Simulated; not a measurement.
# BP/GaN: band offsets and transmission through a thin layer, part 3 of 5

Aim: the band alignment of BP/GaN and what a thin layer of the second crystal passes. The lead is BP zinc blende(111) and the layer set into it GaN zinc blende(111), on a common net of side 3.217 Å (+0.0 % and +0.0 % against typed lattice constants near PBE's). Layer spacings come from each crystal relaxed along the normal on that net, and the joins take bond lengths estimated from both crystals. The first steps treat the bulk crystals alone. r2SCAN has lattice constants of its own, so the true strain differs.

r2SCAN DFT, plane waves, PAW files (the session's first sound run).

So far. Step 5 (The bulk crystal and its band edges, crystal GaN zinc …): The searched edges give 1.97 eV, as on the mesh. Step 6 (Transmission through the layer, stack BP 14 / GaN 4 …): At the listed wavevectors the lead's channels close after -0.12 eV and open again at +1.38 eV (grid energies). At +1.58 eV, 0.2 eV over the upper of these grid energies, the mean transmission is 0.17, and at -0.32 eV it is 0.073.

## Step 7: Transmission through the layer, stack BP 14 / GaN 6, barrier thickness 8.13 Å

Level of this step: r2SCAN DFT, plane waves, PAW files; ballistic transmission by layer matching, the first crystal as both leads.

System of this step: BP (14) / GaN (6). The cell holds 20 atoms: 7 P, 7 B, 3 N and 3 Ga. Cell: a = 3.217 Å, b = 3.217 Å, c = 26.143 Å, α = 93.5°, β = 86.5°, γ = 120.0°. Regions: 0: BP, 14 atoms (7 P and 7 B); 1: GaN, 6 atoms (3 N and 3 Ga). The structure's axis is c.

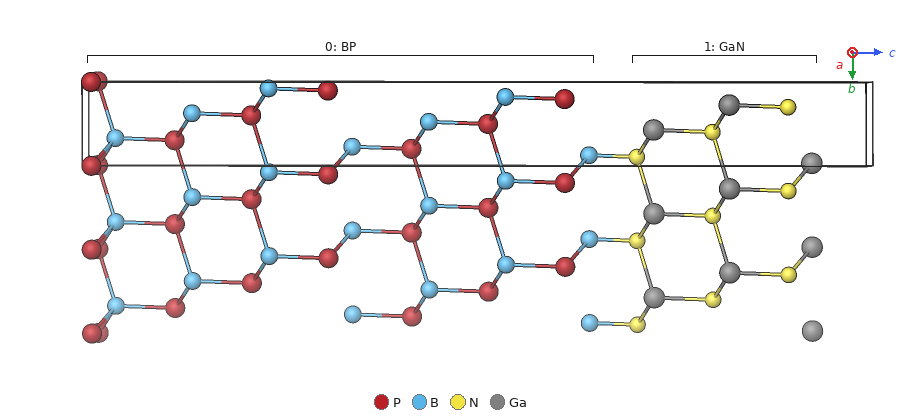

The cell of this step (phosphorus red, boron blue, nitrogen yellow, gallium grey). Bonds to atoms that aren't drawn are left out. 1×3×1 cells are drawn. Some periodic images of atoms are drawn too.

A thicker layer on the same net, with the same lead.

input.yaml reads:

```yaml
crystal:
  lattice:
    - [3.217, 0.0, 0.0]
    - [-1.6085, 2.786003724, 0.0]
    - [1.6085, -0.928667908, 26.0770666042]
  atoms:
    - { symbol: P, position: [0.0, 0.0, 0.0] }
    - { symbol: B, position: [0.3249876452, 0.6750123548, 0.0250370645] }
    - { symbol: P, position: [0.2998714427, 0.7001285573, 0.1003856718] }
    - { symbol: B, position: [0.6248590879, 0.3751409121, 0.1254227363] }
    - { symbol: P, position: [0.5997428855, 0.4002571145, 0.2007713436] }
    - { symbol: B, position: [-0.0752694694, 0.0752694694, 0.2258084081] }
    - { symbol: P, position: [-0.1003856718, 0.1003856718, 0.3011570154] }
    - { symbol: B, position: [0.2246019734, 0.7753980266, 0.3261940799] }
    - { symbol: P, position: [0.1994857709, 0.8005142291, 0.4015426872] }
    - { symbol: B, position: [0.5244734161, 0.4755265839, 0.4265797517] }
    - { symbol: P, position: [0.4993572137, 0.5006427863, 0.501928359] }
    - { symbol: B, position: [-0.1756551412, 0.1756551412, 0.5269654235] }
    - { symbol: P, position: [-0.2007713436, 0.2007713436, 0.6023140308] }
    - { symbol: B, position: [0.1242163016, 0.8757836984, 0.6273510953] }
    - { symbol: "N", position: [0.103924906, 0.896075094, 0.6882252819] }
    - { symbol: Ga, position: [0.4291506033, 0.5708493967, 0.7125481902] }
    - { symbol: "N", position: [0.404224873, 0.595775127, 0.787325381] }
    - { symbol: Ga, position: [-0.2705494298, 0.2705494298, 0.8116482893] }
    - { symbol: "N", position: [-0.2954751601, 0.2954751601, 0.8864254802] }
    - { symbol: Ga, position: [0.0297505372, 0.9702494628, 0.9107483885] }
kpoints:
  mp_grid: { grid: [12, 12, 1] }
scf:
  occupations: { method: fixed }
  max_iter: 120
hamiltonian:
  xc: r2scan
output:
  eigenvalues: true
  transmission:
    leads: [[6, 8]]
    kpoints: [[0.0, 0.0], [0.0, 0.4141]]
    e_range: [-1.5, 3.4]
    de: 0.06
  write_potential: true
  write_density: true
  volumetric_format: npy
  elf: true
```

Run with:

```bash
dft run input.yaml --threads 4 --pin off --max-ram 10240MiB --backend cpu --events-out ev --progress --plain --runs-dir out
```

Numbers of over 12 decimals in the logs are rounded to 6 here.

The program printed:

```text
Warning: crystal.symmetry: narrowed to the stabiliser of the k-point mesh — unitary ops 6 → 2; excluded 4 operations that carry a point of the 12×12×1 mesh (shift [0, 0, 0]) off the mesh (the run samples exactly the mesh kpoints.mp_grid names, as under crystal.symmetry.detect: false, and its converged state has the mesh's symmetry, not the crystal's; ε∞, the Born charges and the force constants of a linear response (`dielectric:` by the response, `phonons.method: dfpt`) are averaged over those of the crystal's operations that the state keeps within a tolerance, where `mesh_tensors`, `unaveraged_element` or `gamma_mean_max_change_ev_ang2` stands beside them; [rest of the remark cut]
[...]
Crystal: 20 atoms, lattice volume = 233.718 Å³
Basis set: ecut = 500 eV, 5897 PW (Γ), exchange–correlation on 96×96×768 points (64 copies of the dense FFT grid, shifted against one another)
Bands: 75, of which v1, the nominal top of the filled ones, is band 55 counted from 1 (54 counted from 0)
Symmetry: 2 space group operations
k-points: 43 of 144 (time reversal used)
[...]
SCF iter   1: F=—  HF=-18945.367698 eV  |F-HF|=—  |Δ(HF+E_count)|=         —  Δρ=8.18e-3  dr2=2.03e-1  dr2_τ=1.19e0  ethr=1.77e-3  ⟨swp⟩=5.8  Hψ=11640  notcnv=0  defer=761
[...]
SCF iter   8: F=-18945.686089 eV  HF=-18945.686089 eV  |F-HF|=2.44e-8  |Δ(HF+E_count)|=   1.11e-7  Δρ=4.88e-6  dr2=4.71e-8  dr2_τ=4.40e-9  ethr=9.09e-11  ⟨swp⟩=15.7  Hψ=20014  notcnv=0
SCF 1 converged in 8 iterations: F = -18945.686089 eV  dr2 = 4.71e-8
[...]
transmission: 8 of 72 steps passed
transmission: 16 of 72 steps passed
[...]
transmission: 72 of 72 steps passed
SCF converged after 8 iterations
Free energy (F): -18945.686089 eV
[...]
Internal energy: -18945.686089 eV  (E = F + TS)
E sigma→0 (E₀):  -18945.686089 eV
Fermi energy:    9.811210 eV
[...]
--- Band table (eV; the first three rows and the last of 43) ---
  k-point 0: bands = [... 51 lower, 9.4446, 9.4446, 9.8112, 9.8112, 11.0237, 11.9534, 12.6256, 13.4151, ... 16 higher]
  k-point 1: bands = [... 51 lower, 9.1546, 9.2906, 9.3164, 9.6541, 11.3520, 12.2526, 12.9779, 13.1826, ... 16 higher]
  k-point 2: bands = [... 51 lower, 8.4377, 8.8719, 8.9798, 9.2465, 11.9775, 12.4729, 12.6421, 12.9902, ... 16 higher]
  k-point 42: bands = [... 51 lower, 7.1209, 7.5602, 7.7267, 7.9804, 11.3071, 11.4635, 11.5987, 11.8776, ... 16 higher]
--- Transmission ---
  basis      : 91 plane waves across, 36 finite elements along
  points     : 2, as listed
[...]
channels       : 0.000000e0 a spin
[...]
slowest decay  : 0.1361 /Å at (0.0000, 0.0000)
  junction   : crystal 0 to crystal 0, 9.82 to 33.27 Å
    transmission   : 0.000000e0 a spin
[...]
```

The job ended after 55 s (4 threads of Arm Neoverse V2, shared host; peak memory 1.5 GiB).

This step gave:

```
free energy                      : -18945.6861 eV
Fermi energy                     : 9.811 eV
gap on the k-mesh                : 1.213 eV
potential step in the lower lead : 45.3 meV
```

One spin. Table of transmission, mean over the listed wavevectors by energy, zero at the highest filled level on the SCF mesh:

```csv
energy (eV),"transmission, mean over the listed wavevectors"
-1.500,0.152
-1.020,0.123
-0.480,0.0589
0.000,0
0.480,0
1.020,0
1.500,0.0459
1.680,0.0906
1.980,0.0572
2.160,0.400
2.520,0.256
3.000,0.327
```

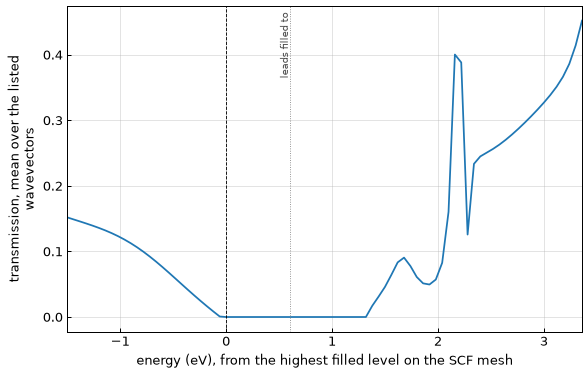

Transmission, mean over the listed wavevectors, plotted against energy.

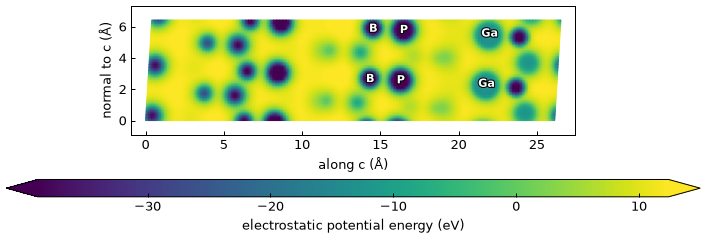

Electrostatic potential energy in the ca plane at fractional y = 0.201, with atoms of B and P and Ga within 0.2 Å of it. With pseudopotentials it is smooth inside the atoms' cores, unlike the true potential.

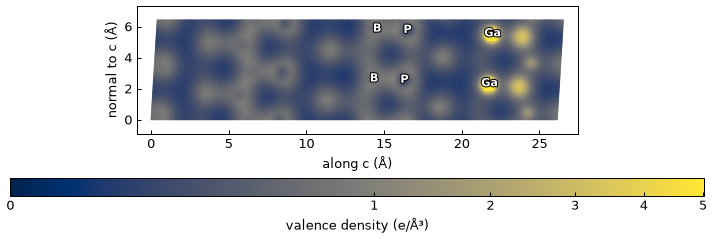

Valence density in the ca plane at fractional y = 0.201, with atoms of B and P and Ga within 0.2 Å of it. It is the smooth field of the valence electrons, not physical close to the nuclei. The colour scale is stretched toward low values.

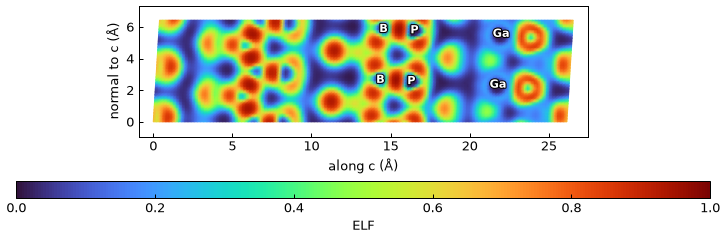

ELF in the ca plane at fractional y = 0.201, with atoms of B and P and Ga within 0.2 Å of it. It is the smooth field of the valence electrons, not physical close to the nuclei.

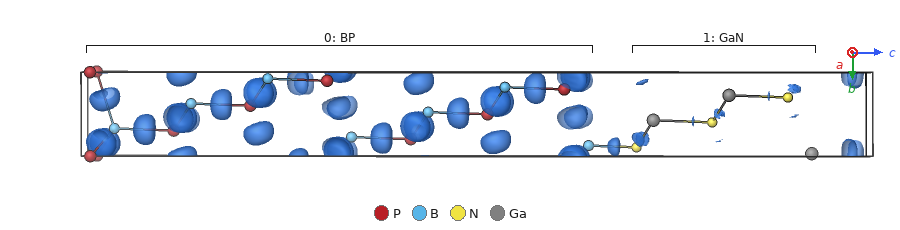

Surface of ELF = 0.85. Bonds to atoms that aren't drawn are left out.

At the listed wavevectors the lead's channels close after -0.06 eV and open again at +1.38 eV (grid energies). At +1.58 eV, 0.2 eV over the upper of these grid energies, the mean transmission is 0.071, and at -0.26 eV it is 0.027. In the worse lead the potential repeats within 45 meV, which the program flags as too much for a lead, so a field runs through the lead, as a polar stacking gives, or the lead is short.

## Step 8: Transmission through the layer, stack BP 14 / GaN 10, barrier thickness 13.3 Å

System of this step: BP (14) / GaN (10). The cell holds 24 atoms: 7 P, 7 B, 5 N and 5 Ga. Its edges and angles: a = 3.217 Å, b = 3.217 Å, c = 31.246 Å, α = 90.0°, β = 90.0°, γ = 120.0°. Regions: 0: BP, 14 atoms (7 P and 7 B); 1: GaN, 10 atoms (5 N and 5 Ga). The structure's axis is c.

A thicker layer on the same net, with the same lead.

input.yaml reads:

```yaml
crystal:
  lattice:
    - [3.217, 0.0, 0.0]
    - [-1.6085, 2.786003724, 0.0]
    - [0.0, 0.0, 31.2455463754]
  atoms:
    - { symbol: P, position: [0.0, 0.0, 0.0] }
    - { symbol: B, position: [0.3333333333, 0.6666666667, 0.0208955603] }
    - { symbol: P, position: [0.3333333333, 0.6666666667, 0.0837803832] }
    - { symbol: B, position: [0.6666666667, 0.3333333333, 0.1046759435] }
    - { symbol: P, position: [0.6666666667, 0.3333333333, 0.1675607665] }
    - { symbol: B, position: [0.0, 0.0, 0.1884563268] }
    - { symbol: P, position: [0.0, 0.0, 0.2513411497] }
    - { symbol: B, position: [0.3333333333, 0.6666666667, 0.27223671] }
    - { symbol: P, position: [0.3333333333, 0.6666666667, 0.3351215329] }
    - { symbol: B, position: [0.6666666667, 0.3333333333, 0.3560170932] }
    - { symbol: P, position: [0.6666666667, 0.3333333333, 0.4189019162] }
    - { symbol: B, position: [0.0, 0.0, 0.4397974764] }
    - { symbol: P, position: [0.0, 0.0, 0.5026822994] }
    - { symbol: B, position: [0.3333333333, 0.6666666667, 0.5235778597] }
    - { symbol: "N", position: [0.3333333333, 0.6666666667, 0.5743825472] }
    - { symbol: Ga, position: [0.6666666667, 0.3333333333, 0.5946820834] }
    - { symbol: "N", position: [0.6666666667, 0.3333333333, 0.6570900106] }
    - { symbol: Ga, position: [0.0, 0.0, 0.6773895468] }
    - { symbol: "N", position: [0.0, 0.0, 0.7397974741] }
    - { symbol: Ga, position: [0.3333333333, 0.6666666667, 0.7600970103] }
    - { symbol: "N", position: [0.3333333333, 0.6666666667, 0.8225049376] }
    - { symbol: Ga, position: [0.6666666667, 0.3333333333, 0.8428044738] }
    - { symbol: "N", position: [0.6666666667, 0.3333333333, 0.9052124011] }
    - { symbol: Ga, position: [0.0, 0.0, 0.9255119373] }
kpoints:
  mp_grid: { grid: [12, 12, 1] }
scf:
  occupations: { method: fixed }
  max_iter: 120
hamiltonian:
  xc: r2scan
output:
  eigenvalues: true
  transmission:
    leads: [[6, 8]]
    kpoints: [[0.0, 0.0], [0.0, 0.4141]]
    e_range: [-1.5, 3.4]
    de: 0.06
  write_potential: true
  write_density: true
  volumetric_format: npy
```

The program printed:

```text
[...]
Crystal: 24 atoms, lattice volume = 280.041 Å³
Basis set: ecut = 500 eV, 7079 PW (Γ), exchange–correlation on 96×96×960 points (64 copies of the dense FFT grid, shifted against one another)
Bands: 97, of which v1, the nominal top of the filled ones, is band 73 counted from 1 (72 counted from 0)
Symmetry: 6 space group operations
[...]
k-points: 19 of 144 (time reversal used)
[...]
k-point 18: bands = [... 69 lower, 6.4851, 6.6966, 6.7550, 6.9484, 12.8958, 12.9980, 13.1572, 13.6296, ... 20 higher]
--- Transmission ---
  basis      : 91 plane waves across, 43 finite elements along
  points     : 2, as listed
[...]
channels       : 0.000000e0 a spin
[...]
slowest decay  : 0.1158 /Å at (0.0000, 0.0000)
  junction   : crystal 0 to crystal 0, 9.82 to 38.44 Å
    transmission   : 0.000000e0 a spin
[...]
[key lines of the parts left out:]
SCF converged after 8 iterations
Free energy (F): -27298.415465 eV
Fermi energy:    9.981246 eV
```

Run time: 43 s. Hardware: 4 threads; peak memory 1.6 GiB.

At the listed wavevectors the lead's channels close after -0.06 eV and open again at +1.38 eV (grid energies). At +1.58 eV, 0.2 eV over the upper of these grid energies, the mean transmission is 0.0067, and at -0.26 eV it is 0.0082. In the worse lead the potential repeats within 33 meV, which the program flags as too much for a lead, so a field runs through the lead, as a polar stacking gives, or the lead is short.

## Step 9: Transmission through the layer, stack BP 14 / GaN 12, barrier thickness 15.88 Å

System of this step: BP (14) / GaN (12). The cell holds 26 atoms: 7 P, 7 B, 6 N and 6 Ga. Cell: a = 3.217 Å, b = 3.217 Å, c = 33.881 Å, α = 92.7°, β = 87.3°, γ = 120.0°. Regions: 0: BP, 14 atoms (7 P and 7 B); 1: GaN, 12 atoms (6 N and 6 Ga). The structure's axis is c.

A thicker layer on the same net, with the same lead.

input.yaml reads:

```yaml
crystal:
  lattice:
    - [3.217, 0.0, 0.0]
    - [-1.6085, 2.786003724, 0.0]
    - [1.6085, -0.928667908, 33.829786261]
  atoms:
    - { symbol: P, position: [0.0, 0.0, 0.0] }
    - { symbol: B, position: [0.3269002136, 0.6730997864, 0.0192993592] }
    - { symbol: P, position: [0.3075398523, 0.6924601477, 0.0773804431] }
    - { symbol: B, position: [0.6344400659, 0.3655599341, 0.0966798023] }
    - { symbol: P, position: [0.6150797046, 0.3849202954, 0.1547608861] }
    - { symbol: B, position: [-0.0580200818, 0.0580200818, 0.1740602454] }
    - { symbol: P, position: [-0.0773804431, 0.0773804431, 0.2321413292] }
    - { symbol: B, position: [0.2495197705, 0.7504802295, 0.2514406884] }
    - { symbol: P, position: [0.2301594092, 0.7698405908, 0.3095217723] }
    - { symbol: B, position: [0.5570596228, 0.4429403772, 0.3288211315] }
    - { symbol: P, position: [0.5376992616, 0.4623007384, 0.3869022153] }
    - { symbol: B, position: [-0.1354005249, 0.1354005249, 0.4062015746] }
    - { symbol: P, position: [-0.1547608861, 0.1547608861, 0.4642826584] }
    - { symbol: B, position: [0.1721393275, 0.8278606725, 0.4835820176] }
    - { symbol: "N", position: [0.1564980796, 0.8435019204, 0.5305057613] }
    - { symbol: Ga, position: [0.4835817912, 0.5164182088, 0.5492546264] }
    - { symbol: "N", position: [0.4643682519, 0.5356317481, 0.6068952444] }
    - { symbol: Ga, position: [-0.2085480365, 0.2085480365, 0.6256441095] }
    - { symbol: "N", position: [-0.2277615758, 0.2277615758, 0.6832847275] }
    - { symbol: Ga, position: [0.0993221358, 0.9006778642, 0.7020335926] }
    - { symbol: "N", position: [0.0801085965, 0.9198914035, 0.7596742106] }
    - { symbol: Ga, position: [0.4071923081, 0.5928076919, 0.7784230757] }
    - { symbol: "N", position: [0.3879787688, 0.6120212312, 0.8360636937] }
    - { symbol: Ga, position: [-0.2849375196, 0.2849375196, 0.8548125588] }
    - { symbol: "N", position: [-0.3041510589, 0.3041510589, 0.9124531768] }
    - { symbol: Ga, position: [0.0229326527, 0.9770673473, 0.9312020419] }
kpoints:
  mp_grid: { grid: [12, 12, 1] }
scf:
  occupations: { method: fixed }
  max_iter: 120
hamiltonian:
  xc: r2scan
output:
  eigenvalues: true
  dos: { projected: true, e_range: [-5, 7], de: 0.05 }
  transmission:
    leads: [[6, 8]]
    kpoints: [[0.0, 0.0], [0.0, 0.4141]]
    e_range: [-1.5, 3.4]
    de: 0.06
  write_potential: true
  write_density: true
  volumetric_format: npy
checkpoint:
  write: b12.run
  compress: false
  write_wavefunctions: false
```

The program printed:

```text
[...]
Crystal: 26 atoms, lattice volume = 303.202 Å³
Basis set: ecut = 500 eV, 7659 PW (Γ), exchange–correlation on 96×96×1000 points (64 copies of the dense FFT grid, shifted against one another)
Bands: 108, of which v1, the nominal top of the filled ones, is band 82 counted from 1 (81 counted from 0)
Symmetry: 2 space group operations
k-points: 43 of 144 (time reversal used)
[...]
k-point 42: bands = [... 78 lower, 7.5446, 7.8431, 7.9667, 8.2122, 11.5870, 11.7405, 11.9034, 12.1017, ... 22 higher]
--- Transmission ---
  basis      : 91 plane waves across, 47 finite elements along
  points     : 2, as listed
[...]
channels       : 0.000000e0 a spin
[...]
slowest decay  : 0.1075 /Å at (0.0000, 0.0000)
  junction   : crystal 0 to crystal 0, 9.82 to 41.03 Å
    transmission   : 0.000000e0 a spin
[...]
[key lines of the parts left out:]
SCF converged after 9 iterations
Free energy (F): -31474.780088 eV
Fermi energy:    10.047165 eV
```

Wall time 2.1 min (4 threads); peak memory 2.3 GiB.

At the listed wavevectors the lead's channels close after -0.06 eV and open again at +1.38 eV (grid energies). At +1.58 eV, 0.2 eV over the upper of these grid energies, the mean transmission is 0.0019, and at -0.26 eV it is 0.0045. In the worse lead the potential repeats within 28 meV, which the program flags as too much for a lead, so a field runs through the lead, as a polar stacking gives, or the lead is short.

## Step 10: Comparing the runs

Times are for 4 threads of Arm Neoverse V2, shared host. Results by setting:

```csv
no.,barrier thickness (Å),potential step in the lower lead (meV),time,memory (GiB)
1,5.55,52.6,21 s,1.1
2,8.13,45.3,55 s,1.5
3,13.3,33.1,43 s,1.6
4,15.88,28.5,2.1 min,2.3
```

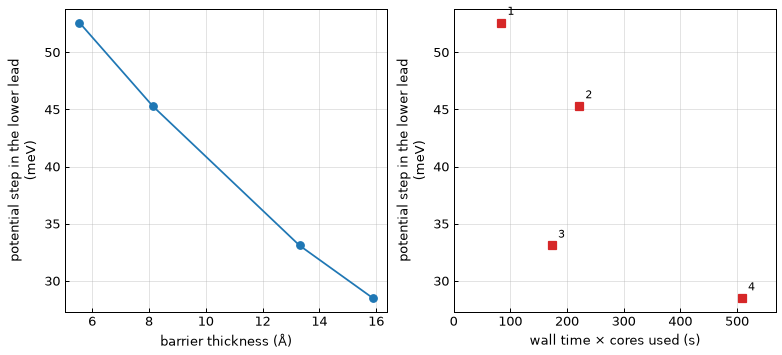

The series as plots; the last panel sets the first result against cost, with the runs numbered as in the table.

The runs together. Table of transmission, mean over the listed wavevectors by energy, zero at the highest filled level on the SCF mesh:

```csv
energy (eV),5.55,8.13,13.3,15.88
-1.500,0.245,0.152,0.0572,0.0358
-1.020,0.219,0.123,0.0341,0.0175
-0.480,0.118,0.0589,0.0158,0.00815
0.000,0,0,0,0
0.480,0,0,0,0
1.020,0,0,0,0
1.500,0.131,0.0459,0.00331,8.1e-4
1.680,0.183,0.0906,0.0109,0.00330
1.980,0.0925,0.0572,0.0103,0.00410
2.160,0.382,0.400,0.142,0.0624
2.220,0.418,0.388,0.319,0.313
2.400,0.332,0.245,0.176,0.207
2.520,0.327,0.256,0.277,0.405
2.640,0.322,0.270,0.408,0.496
2.820,0.315,0.297,0.497,0.356
3.000,0.303,0.327,0.405,0.292
```

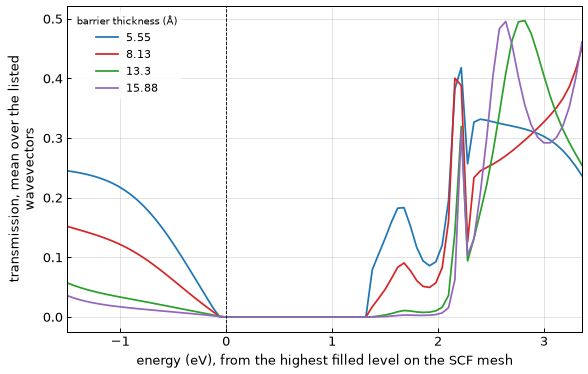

Transmission, mean over the listed wavevectors, plotted against energy.

## Step 11: Band offsets

This step: Band offsets by the line-up of averaged potentials, r2SCAN DFT, plane waves, PAW files.

The middles of both crystals in the thickest stack are taken as bulk-like. The averaged potential there ties each bulk run's band edges to one scale.

align.yaml reads:

```yaml
offset:
  left: { bulk: { run: BP.run }, window: [5.701, 10.937], period: 2.6178 }
  right: { bulk: { run: GaN.run }, window: [22.658, 27.827], period: 2.5842 }
  interface: { run: b12.run, axis: 3 }
```

Run with:

```bash
dft align-bands align.yaml -- --threads 4 --pin off
```

The program printed:

```text
valence offset -1.677 eV, conduction offset -1.100 eV (right less left)
  left: levels by r2scan on the potential of r2scan; from 5.70 to 10.94 Å its average varies by 0.0539 eV and climbs by +0.0539; the bulk's density to 0.00 %
  right: levels by r2scan on the potential of r2scan; from 22.66 to 27.83 Å its average varies by 0.1293 eV and climbs by +0.1293; the bulk's density to 0.00 %
  line-up +1.6004 eV
  of the cell's run: the potential's macroscopic average varies by 0.0539 eV from 5.701 to 10.937 Å, more than 0.03 eV: the crystal is too thin there to have an interior, or the window reaches out of it, or the period is not the layers'; the potential's macroscopic average varies by 0.1293 eV from 22.658 to 27.827 Å, more than 0.03 eV: the crystal is too thin there to have an interior, or the window reaches out of it, or the period is not the layers'
```

It took 0.08 s on 4 threads.

This step gave:

```yaml
valence_band_offset: -1.677 eV
conduction_band_offset: -1.100 eV
line_up_of_the_mean_potentials: 1.600 eV
climb_of_the_potential_across_the_left_window: 0.05390 eV
climb_of_the_potential_across_the_right_window: 0.1293 eV
```

The valence offset is -1.68 eV. The program warns that the averaged potential varies by up to 0.13 eV inside a window, over its limit of 0.03 eV, so these middles are not quite bulk-like. By hand: the valence edge lies +7.324 eV from the mean potential in the first crystal and +4.047 eV in the second, and the means differ by +1.600 eV across the join, so the offset is (+4.047) − (+7.324) + (+1.600) = -1.677 eV.

(Part 3 of 5 ends here.)

[Logs are printed without paths, hosts, clocks, repeated set-up lines and the standing remarks that a program may print on its own settings, such as how far it seeks lower states.]

[Hosts, paths, dates, database ids (printed as entryN), source tags and the programs' standing remarks are cut or masked in the printed files.]
